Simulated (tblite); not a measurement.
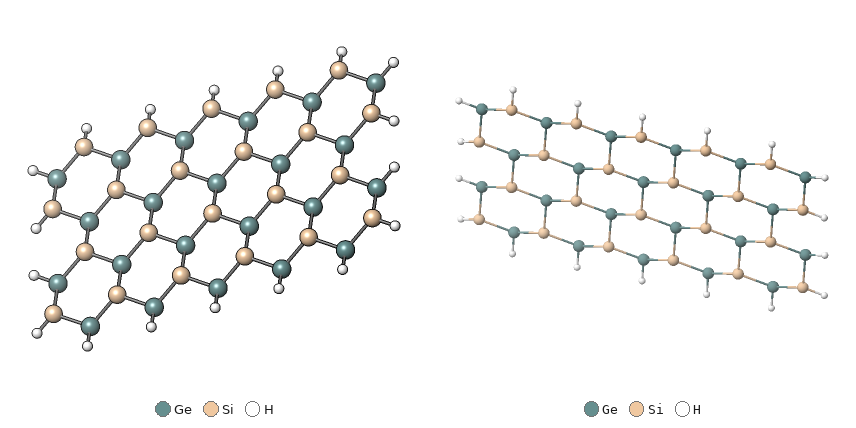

The same structure drawn twice, from different directions.

Geometry: a distorted geometry made from a computed force field structure, not a minimum.

**Count the atoms of each element.**

Ge22H18Si22, 62 atoms: 22 germanium, 18 hydrogen and 22 silicon.

**How many bonds of each kind are drawn?**

57 Ge–Si, 9 Ge–H, 9 Si–H. Sticks follow a distance rule.

Run time: the GFN1-xTB geometry optimisation behind this (62 atoms in its input) took 55 s (wall time) on 8 threads of Arm Neoverse V2, with a peak memory of 0.16 GiB. The host was shared with other jobs.
